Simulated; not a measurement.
Molecular dynamics of GeH$_{4}$OF (part 1 of 4)

- system: GeH$_{4}$OF, multiplicity 2
- method: UKS PBE/def2-mTZVP

It belongs to a series of runs on one base structure; here: dynamics from the highest image of the converged band. Figures and captions count atoms from 1; the log counts them from 0 in places.

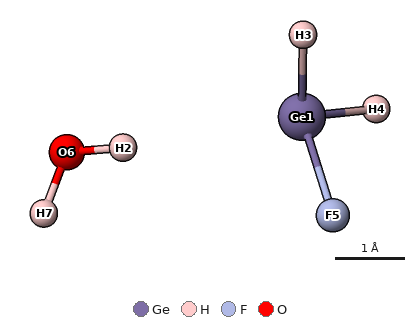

Figure 1. The starting structure (ball-and-stick view, seen at a tilt; atoms are numbered from 1 in the order of the input). Sticks mark near contacts. Bond lengths as drawn: F–Ge 1.77 Å, Ge–H 1.56 Å and H–O 0.98 Å.

Input file
```yaml
crystal:
  periodic: [false, false, false]
  atoms:
    - { symbol: Ge, position_ang: [-0.011083, 0.056858, -0.322251] }
    - { symbol: H, position_ang: [0.075312, -0.115161, 2.499968] }
    - { symbol: H, position_ang: [1.426564, 0.024882, -0.938044] }
    - { symbol: H, position_ang: [-0.889843, 1.246368, -0.829821] }
    - { symbol: F, position_ang: [-0.812616, -1.410941, -0.914652] }
    - { symbol: O, position_ang: [0.049351, 0.040328, 3.465838] }
    - { symbol: H, position_ang: [-0.411785, -0.749535, 3.804259] }
magnetization:
  spin_polarized: true
  initial_magnetization: 1
basis:
  gaussian: { orbitals: def2-mTZVP }
hamiltonian:
  xc: pbe
md:
  timestep: 0.5
  n_steps: 200
  ensemble: nve
  temperature: 300.0
  initial_velocities: maxwell_boltzmann
  seed: 10280
```

Hardware: 2 threads of Arm Neoverse V2, 24 GiB of memory available, shared host.

Launched with:
```bash
dft run input.yaml --threads 2 --pin off --max-ram 3072MiB --backend cpu --events-out ev --progress --plain --runs-dir out
```

Output
```
Engine: dft, aarch64-unknown-linux-gnu
Functional definition: PBE
  parameter kappa = 0.804
  parameter beta = 0.06672455060314922
  exchange = pbe_x(kappa = kappa, mu = beta*pi^2/3)
  correlation = pbe_c(beta = beta)
814 factors; their error is unknown
mean field evaluation 1: about -61327.0591 eV, gradient 5.2e1 eV
mean field evaluation 2: about -61235.6517 eV, gradient 1.3e2 eV
mean field evaluation 4: about -61334.6378 eV, gradient 1.4e1 eV
mean field evaluation 8: about -61335.1973 eV, gradient 2.0e-1 eV
mean field evaluation 16: about -61335.1749 eV, gradient 1.7e-4 eV
mean field -61335.17490374 eV, -2254.0261032376 hartree, gradient 2.7e-5 eV, S^2 0.750929; 0 other end points of the search recorded, 0 dependent functions left out
the calculation of the forces begins
reference -61335.17493990 eV, -2254.0261045665 hartree; 27, 26 occupied and 64, 65 virtual orbitals, 814 factors
md step     0: t =     0.00 fs  T =   300.0 K  F+E_penalty+E_count = -61335.17490374 eV  E_kin = 0.193890 eV  conserved = -61334.98101374 eV  (30 SCF iters)
these checks for a lower state are left out or cut short: starts, cluster_reference, orbital_swaps, neighbouring_geometries, increment
814 factors; their error is unknown
mean field -61335.17274037 eV, -2254.0260237352 hartree, gradient 2.4e-5 eV, S^2 0.750927; 0 other end points of the search recorded, 0 dependent functions left out
the calculation of the forces begins
reference -61335.17277652 eV, -2254.0260250640 hartree; 27, 26 occupied and 64, 65 virtual orbitals, 814 factors
md step     1: t =     0.50 fs  T =   296.7 K  F+E_penalty+E_count = -61335.17274037 eV  E_kin = 0.191743 eV  conserved = -61334.98099715 eV  (30 SCF iters)
[... from here on the SCF iterations and repeated set-up lines of each step are left out, up to the last step ...]
md step     2: t =     1.00 fs  T =   287.7 K  F+E_penalty+E_count = -61335.16687101 eV  E_kin = 0.185949 eV  conserved = -61334.98092166 eV  (31 SCF iters)
md step     3: t =     1.50 fs  T =   275.0 K  F+E_penalty+E_count = -61335.15853036 eV  E_kin = 0.177710 eV  conserved = -61334.98082047 eV  (31 SCF iters)
md step     4: t =     2.00 fs  T =   260.9 K  F+E_penalty+E_count = -61335.14935788 eV  E_kin = 0.168629 eV  conserved = -61334.98072903 eV  (30 SCF iters)
md step     5: t =     2.50 fs  T =   247.8 K  F+E_penalty+E_count = -61335.14084164 eV  E_kin = 0.160170 eV  conserved = -61334.98067210 eV  (31 SCF iters)
md step     6: t =     3.00 fs  T =   237.1 K  F+E_penalty+E_count = -61335.13392179 eV  E_kin = 0.153263 eV  conserved = -61334.98065865 eV  (30 SCF iters)
md step     7: t =     3.50 fs  T =   229.2 K  F+E_penalty+E_count = -61335.12884257 eV  E_kin = 0.148160 eV  conserved = -61334.98068280 eV  (30 SCF iters)
md step     8: t =     4.00 fs  T =   223.6 K  F+E_penalty+E_count = -61335.12524327 eV  E_kin = 0.144515 eV  conserved = -61334.98072795 eV  (30 SCF iters)
md step     9: t =     4.50 fs  T =   219.2 K  F+E_penalty+E_count = -61335.12242599 eV  E_kin = 0.141654 eV  conserved = -61334.98077164 eV  (30 SCF iters)
md step    10: t =     5.00 fs  T =   215.0 K  F+E_penalty+E_count = -61335.11971758 eV  E_kin = 0.138926 eV  conserved = -61334.98079138 eV  (30 SCF iters)
md step    11: t =     5.50 fs  T =   210.5 K  F+E_penalty+E_count = -61335.11682468 eV  E_kin = 0.136052 eV  conserved = -61334.98077283 eV  (30 SCF iters)
md step    12: t =     6.00 fs  T =   206.3 K  F+E_penalty+E_count = -61335.11404989 eV  E_kin = 0.133331 eV  conserved = -61334.98071899 eV  (30 SCF iters)
md step    13: t =     6.50 fs  T =   203.6 K  F+E_penalty+E_count = -61335.11223026 eV  E_kin = 0.131576 eV  conserved = -61334.98065461 eV  (30 SCF iters)
md step    14: t =     7.00 fs  T =   203.8 K  F+E_penalty+E_count = -61335.11234189 eV  E_kin = 0.131723 eV  conserved = -61334.98061863 eV  (30 SCF iters)
md step    15: t =     7.50 fs  T =   207.7 K  F+E_penalty+E_count = -61335.11490178 eV  E_kin = 0.134259 eV  conserved = -61334.98064266 eV  (30 SCF iters)
md step    16: t =     8.00 fs  T =   214.7 K  F+E_penalty+E_count = -61335.11949187 eV  E_kin = 0.138763 eV  conserved = -61334.98072879 eV  (30 SCF iters)
md step    17: t =     8.50 fs  T =   222.6 K  F+E_penalty+E_count = -61335.12473476 eV  E_kin = 0.143891 eV  conserved = -61334.98084423 eV  (30 SCF iters)
md step    18: t =     9.00 fs  T =   228.8 K  F+E_penalty+E_count = -61335.12879638 eV  E_kin = 0.147857 eV  conserved = -61334.98093906 eV  (30 SCF iters)
md step    19: t =     9.50 fs  T =   230.8 K  F+E_penalty+E_count = -61335.13014921 eV  E_kin = 0.149175 eV  conserved = -61334.98097437 eV  (31 SCF iters)
md step    20: t =    10.00 fs  T =   227.8 K  F+E_penalty+E_count = -61335.12817584 eV  E_kin = 0.147235 eV  conserved = -61334.98094095 eV  (31 SCF iters)
md step    21: t =    10.50 fs  T =   220.4 K  F+E_penalty+E_count = -61335.12332666 eV  E_kin = 0.142468 eV  conserved = -61334.98085888 eV  (30 SCF iters)
md step    22: t =    11.00 fs  T =   210.5 K  F+E_penalty+E_count = -61335.11682599 eV  E_kin = 0.136063 eV  conserved = -61334.98076328 eV  (30 SCF iters)
md step    23: t =    11.50 fs  T =   200.3 K  F+E_penalty+E_count = -61335.11013469 eV  E_kin = 0.129447 eV  conserved = -61334.98068740 eV  (31 SCF iters)
md step    24: t =    12.00 fs  T =   191.5 K  F+E_penalty+E_count = -61335.10442932 eV  E_kin = 0.123778 eV  conserved = -61334.98065123 eV  (31 SCF iters)
md step    25: t =    12.50 fs  T =   185.1 K  F+E_penalty+E_count = -61335.10028104 eV  E_kin = 0.119623 eV  conserved = -61334.98065773 eV  (32 SCF iters)
md step    26: t =    13.00 fs  T =   180.9 K  F+E_penalty+E_count = -61335.09760052 eV  E_kin = 0.116906 eV  conserved = -61334.98069490 eV  (30 SCF iters)
md step    27: t =    13.50 fs  T =   178.1 K  F+E_penalty+E_count = -61335.09582286 eV  E_kin = 0.115082 eV  conserved = -61334.98074054 eV  (31 SCF iters)
md step    28: t =    14.00 fs  T =   175.6 K  F+E_penalty+E_count = -61335.09425681 eV  E_kin = 0.113488 eV  conserved = -61334.98076864 eV  (30 SCF iters)
md step    29: t =    14.50 fs  T =   172.9 K  F+E_penalty+E_count = -61335.09248915 eV  E_kin = 0.111730 eV  conserved = -61334.98075906 eV  (31 SCF iters)
md step    30: t =    15.00 fs  T =   170.2 K  F+E_penalty+E_count = -61335.09069006 eV  E_kin = 0.109982 eV  conserved = -61334.98070853 eV  (30 SCF iters)
md step    31: t =    15.50 fs  T =   168.7 K  F+E_penalty+E_count = -61335.08964528 eV  E_kin = 0.109006 eV  conserved = -61334.98063897 eV  (30 SCF iters)
md step    32: t =    16.00 fs  T =   169.9 K  F+E_penalty+E_count = -61335.09040871 eV  E_kin = 0.109818 eV  conserved = -61334.98059108 eV  (30 SCF iters)
md step    33: t =    16.50 fs  T =   175.0 K  F+E_penalty+E_count = -61335.09368330 eV  E_kin = 0.113082 eV  conserved = -61334.98060154 eV  (31 SCF iters)
md step    34: t =    17.00 fs  T =   183.5 K  F+E_penalty+E_count = -61335.09927808 eV  E_kin = 0.118602 eV  conserved = -61334.98067645 eV  (30 SCF iters)
md step    35: t =    17.50 fs  T =   193.8 K  F+E_penalty+E_count = -61335.10602821 eV  E_kin = 0.125244 eV  conserved = -61334.98078392 eV  (30 SCF iters)
md step    36: t =    18.00 fs  T =   203.3 K  F+E_penalty+E_count = -61335.11228119 eV  E_kin = 0.131407 eV  conserved = -61334.98087414 eV  (30 SCF iters)
md step    37: t =    18.50 fs  T =   210.0 K  F+E_penalty+E_count = -61335.11665065 eV  E_kin = 0.135740 eV  conserved = -61334.98091104 eV  (30 SCF iters)
md step    38: t =    19.00 fs  T =   213.0 K  F+E_penalty+E_count = -61335.11857043 eV  E_kin = 0.137680 eV  conserved = -61334.98089044 eV  (30 SCF iters)
md step    39: t =    19.50 fs  T =   212.8 K  F+E_penalty+E_count = -61335.11837270 eV  E_kin = 0.137538 eV  conserved = -61334.98083495 eV  (31 SCF iters)
md step    40: t =    20.00 fs  T =   210.7 K  F+E_penalty+E_count = -61335.11695330 eV  E_kin = 0.136178 eV  conserved = -61334.98077544 eV  (31 SCF iters)
md step    41: t =    20.50 fs  T =   208.2 K  F+E_penalty+E_count = -61335.11529414 eV  E_kin = 0.134559 eV  conserved = -61334.98073507 eV  (32 SCF iters)
md step    42: t =    21.00 fs  T =   206.4 K  F+E_penalty+E_count = -61335.11409048 eV  E_kin = 0.133367 eV  conserved = -61334.98072325 eV  (31 SCF iters)
md step    43: t =    21.50 fs  T =   205.6 K  F+E_penalty+E_count = -61335.11358617 eV  E_kin = 0.132848 eV  conserved = -61334.98073808 eV  (31 SCF iters)
md step    44: t =    22.00 fs  T =   205.5 K  F+E_penalty+E_count = -61335.11359320 eV  E_kin = 0.132823 eV  conserved = -61334.98077044 eV  (29 SCF iters)
md step    45: t =    22.50 fs  T =   205.5 K  F+E_penalty+E_count = -61335.11363481 eV  E_kin = 0.132828 eV  conserved = -61334.98080676 eV  (30 SCF iters)
md step    46: t =    23.00 fs  T =   204.8 K  F+E_penalty+E_count = -61335.11316846 eV  E_kin = 0.132338 eV  conserved = -61334.98083014 eV  (31 SCF iters)
md step    47: t =    23.50 fs  T =   202.7 K  F+E_penalty+E_count = -61335.11185763 eV  E_kin = 0.131033 eV  conserved = -61334.98082425 eV  (31 SCF iters)
md step    48: t =    24.00 fs  T =   199.7 K  F+E_penalty+E_count = -61335.10982522 eV  E_kin = 0.129044 eV  conserved = -61334.98078115 eV  (31 SCF iters)
md step    49: t =    24.50 fs  T =   196.6 K  F+E_penalty+E_count = -61335.10776480 eV  E_kin = 0.127055 eV  conserved = -61334.98071024 eV  (32 SCF iters)
md step    50: t =    25.00 fs  T =   195.2 K  F+E_penalty+E_count = -61335.10677933 eV  E_kin = 0.126139 eV  conserved = -61334.98064039 eV  (31 SCF iters)
md step    51: t =    25.50 fs  T =   197.0 K  F+E_penalty+E_count = -61335.10792956 eV  E_kin = 0.127322 eV  conserved = -61334.98060793 eV  (31 SCF iters)
md step    52: t =    26.00 fs  T =   202.8 K  F+E_penalty+E_count = -61335.11168114 eV  E_kin = 0.131046 eV  conserved = -61334.98063467 eV  (31 SCF iters)
md step    53: t =    26.50 fs  T =   211.8 K  F+E_penalty+E_count = -61335.11757989 eV  E_kin = 0.136868 eV  conserved = -61334.98071173 eV  (32 SCF iters)
md step    54: t =    27.00 fs  T =   222.2 K  F+E_penalty+E_count = -61335.12439074 eV  E_kin = 0.143587 eV  conserved = -61334.98080387 eV  (31 SCF iters)
md step    55: t =    27.50 fs  T =   231.7 K  F+E_penalty+E_count = -61335.13063356 eV  E_kin = 0.149761 eV  conserved = -61334.98087211 eV  (31 SCF iters)
md step    56: t =    28.00 fs  T =   238.7 K  F+E_penalty+E_count = -61335.13518423 eV  E_kin = 0.154289 eV  conserved = -61334.98089571 eV  (31 SCF iters)
md step    57: t =    28.50 fs  T =   242.5 K  F+E_penalty+E_count = -61335.13760723 eV  E_kin = 0.156728 eV  conserved = -61334.98087913 eV  (31 SCF iters)
md step    58: t =    29.00 fs  T =   243.3 K  F+E_penalty+E_count = -61335.13810946 eV  E_kin = 0.157267 eV  conserved = -61334.98084224 eV  (31 SCF iters)
md step    59: t =    29.50 fs  T =   242.1 K  F+E_penalty+E_count = -61335.13724502 eV  E_kin = 0.156438 eV  conserved = -61334.98080658 eV  (30 SCF iters)
md step    60: t =    30.00 fs  T =   239.5 K  F+E_penalty+E_count = -61335.13557919 eV  E_kin = 0.154793 eV  conserved = -61334.98078638 eV  (30 SCF iters)
md step    61: t =    30.50 fs  T =   236.2 K  F+E_penalty+E_count = -61335.13345533 eV  E_kin = 0.152669 eV  conserved = -61334.98078661 eV  (30 SCF iters)
md step    62: t =    31.00 fs  T =   232.2 K  F+E_penalty+E_count = -61335.13090497 eV  E_kin = 0.150101 eV  conserved = -61334.98080444 eV  (31 SCF iters)
md step    63: t =    31.50 fs  T =   227.2 K  F+E_penalty+E_count = -61335.12768606 eV  E_kin = 0.146855 eV  conserved = -61334.98083063 eV  (32 SCF iters)
md step    64: t =    32.00 fs  T =   220.6 K  F+E_penalty+E_count = -61335.12343042 eV  E_kin = 0.142580 eV  conserved = -61334.98085016 eV  (31 SCF iters)
md step    65: t =    32.50 fs  T =   212.0 K  F+E_penalty+E_count = -61335.11787954 eV  E_kin = 0.137034 eV  conserved = -61334.98084601 eV  (30 SCF iters)
md step    66: t =    33.00 fs  T =   201.7 K  F+E_penalty+E_count = -61335.11114382 eV  E_kin = 0.130336 eV  conserved = -61334.98080736 eV  (31 SCF iters)
md step    67: t =    33.50 fs  T =   190.5 K  F+E_penalty+E_count = -61335.10385451 eV  E_kin = 0.123115 eV  conserved = -61334.98073992 eV  (31 SCF iters)
md step    68: t =    34.00 fs  T =   180.1 K  F+E_penalty+E_count = -61335.09705945 eV  E_kin = 0.116390 eV  conserved = -61334.98066917 eV  (30 SCF iters)
md step    69: t =    34.50 fs  T =   172.1 K  F+E_penalty+E_count = -61335.09182793 eV  E_kin = 0.111199 eV  conserved = -61334.98062849 eV  (30 SCF iters)
md step    70: t =    35.00 fs  T =   167.3 K  F+E_penalty+E_count = -61335.08875037 eV  E_kin = 0.108114 eV  conserved = -61334.98063663 eV  (31 SCF iters)
md step    71: t =    35.50 fs  T =   165.5 K  F+E_penalty+E_count = -61335.08766551 eV  E_kin = 0.106983 eV  conserved = -61334.98068286 eV  (30 SCF iters)
md step    72: t =    36.00 fs  T =   165.7 K  F+E_penalty+E_count = -61335.08782797 eV  E_kin = 0.107093 eV  conserved = -61334.98073517 eV  (30 SCF iters)
md step    73: t =    36.50 fs  T =   166.5 K  F+E_penalty+E_count = -61335.08839166 eV  E_kin = 0.107626 eV  conserved = -61334.98076552 eV  (31 SCF iters)
md step    74: t =    37.00 fs  T =   167.2 K  F+E_penalty+E_count = -61335.08884113 eV  E_kin = 0.108073 eV  conserved = -61334.98076848 eV  (29 SCF iters)
md step    75: t =    37.50 fs  T =   167.6 K  F+E_penalty+E_count = -61335.08909210 eV  E_kin = 0.108334 eV  conserved = -61334.98075856 eV  (30 SCF iters)
md step    76: t =    38.00 fs  T =   167.9 K  F+E_penalty+E_count = -61335.08928986 eV  E_kin = 0.108536 eV  conserved = -61334.98075336 eV  (30 SCF iters)
md step    77: t =    38.50 fs  T =   168.3 K  F+E_penalty+E_count = -61335.08954471 eV  E_kin = 0.108784 eV  conserved = -61334.98076043 eV  (30 SCF iters)
md step    78: t =    39.00 fs  T =   168.7 K  F+E_penalty+E_count = -61335.08980123 eV  E_kin = 0.109024 eV  conserved = -61334.98077700 eV  (30 SCF iters)
md step    79: t =    39.50 fs  T =   168.7 K  F+E_penalty+E_count = -61335.08985921 eV  E_kin = 0.109062 eV  conserved = -61334.98079715 eV  (30 SCF iters)
md step    80: t =    40.00 fs  T =   168.1 K  F+E_penalty+E_count = -61335.08945073 eV  E_kin = 0.108634 eV  conserved = -61334.98081707 eV  (31 SCF iters)
md step    81: t =    40.50 fs  T =   166.3 K  F+E_penalty+E_count = -61335.08829831 eV  E_kin = 0.107464 eV  conserved = -61334.98083434 eV  (32 SCF iters)
md step    82: t =    41.00 fs  T =   163.0 K  F+E_penalty+E_count = -61335.08615949 eV  E_kin = 0.105315 eV  conserved = -61334.98084431 eV  (30 SCF iters)
md step    83: t =    41.50 fs  T =   157.9 K  F+E_penalty+E_count = -61335.08290471 eV  E_kin = 0.102066 eV  conserved = -61334.98083905 eV  (31 SCF iters)
md step    84: t =    42.00 fs  T =   151.4 K  F+E_penalty+E_count = -61335.07863924 eV  E_kin = 0.097828 eV  conserved = -61334.98081142 eV  (31 SCF iters)
md step    85: t =    42.50 fs  T =   144.0 K  F+E_penalty+E_count = -61335.07380626 eV  E_kin = 0.093044 eV  conserved = -61334.98076212 eV  (30 SCF iters)
md step    86: t =    43.00 fs  T =   136.9 K  F+E_penalty+E_count = -61335.06916723 eV  E_kin = 0.088463 eV  conserved = -61334.98070380 eV  (30 SCF iters)
md step    87: t =    43.50 fs  T =   131.4 K  F+E_penalty+E_count = -61335.06560507 eV  E_kin = 0.084949 eV  conserved = -61334.98065636 eV  (30 SCF iters)
md step    88: t =    44.00 fs  T =   128.7 K  F+E_penalty+E_count = -61335.06382471 eV  E_kin = 0.083190 eV  conserved = -61334.98063486 eV  (31 SCF iters)
md step    89: t =    44.50 fs  T =   129.2 K  F+E_penalty+E_count = -61335.06412886 eV  E_kin = 0.083489 eV  conserved = -61334.98063985 eV  (31 SCF iters)
md step    90: t =    45.00 fs  T =   132.7 K  F+E_penalty+E_count = -61335.06640970 eV  E_kin = 0.085750 eV  conserved = -61334.98065924 eV  (30 SCF iters)
md step    91: t =    45.50 fs  T =   138.7 K  F+E_penalty+E_count = -61335.07032830 eV  E_kin = 0.089648 eV  conserved = -61334.98068033 eV  (30 SCF iters)
md step    92: t =    46.00 fs  T =   146.7 K  F+E_penalty+E_count = -61335.07550991 eV  E_kin = 0.094810 eV  conserved = -61334.98069966 eV  (30 SCF iters)
md step    93: t =    46.50 fs  T =   156.1 K  F+E_penalty+E_count = -61335.08161014 eV  E_kin = 0.100888 eV  conserved = -61334.98072184 eV  (31 SCF iters)
md step    94: t =    47.00 fs  T =   166.3 K  F+E_penalty+E_count = -61335.08826192 eV  E_kin = 0.107511 eV  conserved = -61334.98075089 eV  (30 SCF iters)
md step    95: t =    47.50 fs  T =   176.8 K  F+E_penalty+E_count = -61335.09502300 eV  E_kin = 0.114239 eV  conserved = -61334.98078429 eV  (30 SCF iters)
md step    96: t =    48.00 fs  T =   186.6 K  F+E_penalty+E_count = -61335.10140950 eV  E_kin = 0.120594 eV  conserved = -61334.98081520 eV  (31 SCF iters)
md step    97: t =    48.50 fs  T =   195.2 K  F+E_penalty+E_count = -61335.10698834 eV  E_kin = 0.126150 eV  conserved = -61334.98083859 eV  (30 SCF iters)
md step    98: t =    49.00 fs  T =   202.1 K  F+E_penalty+E_count = -61335.11144529 eV  E_kin = 0.130591 eV  conserved = -61334.98085432 eV  (30 SCF iters)
md step    99: t =    49.50 fs  T =   206.9 K  F+E_penalty+E_count = -61335.11458498 eV  E_kin = 0.133720 eV  conserved = -61334.98086464 eV  (31 SCF iters)
md step   100: t =    50.00 fs  T =   209.5 K  F+E_penalty+E_count = -61335.11629666 eV  E_kin = 0.135427 eV  conserved = -61334.98086968 eV  (30 SCF iters)
md step   101: t =    50.50 fs  T =   209.9 K  F+E_penalty+E_count = -61335.11655104 eV  E_kin = 0.135686 eV  conserved = -61334.98086550 eV  (30 SCF iters)
md step   102: t =    51.00 fs  T =   208.3 K  F+E_penalty+E_count = -61335.11545403 eV  E_kin = 0.134607 eV  conserved = -61334.98084727 eV  (30 SCF iters)
md step   103: t =    51.50 fs  T =   205.0 K  F+E_penalty+E_count = -61335.11330917 eV  E_kin = 0.132493 eV  conserved = -61334.98081570 eV  (32 SCF iters)
md step   104: t =    52.00 fs  T =   200.9 K  F+E_penalty+E_count = -61335.11059772 eV  E_kin = 0.129817 eV  conserved = -61334.98078027 eV  (30 SCF iters)
md step   105: t =    52.50 fs  T =   196.6 K  F+E_penalty+E_count = -61335.10783530 eV  E_kin = 0.127081 eV  conserved = -61334.98075394 eV  (30 SCF iters)
md step   106: t =    53.00 fs  T =   192.9 K  F+E_penalty+E_count = -61335.10538619 eV  E_kin = 0.124644 eV  conserved = -61334.98074192 eV  (30 SCF iters)
md step   107: t =    53.50 fs  T =   189.8 K  F+E_penalty+E_count = -61335.10339722 eV  E_kin = 0.122662 eV  conserved = -61334.98073529 eV  (30 SCF iters)
```

The PBE/def2-mTZVP dynamics run behind this (7 atoms in its input) took 5.6 min on 2 threads of Arm Neoverse V2. The machine was shared with other jobs. The program was a development build.
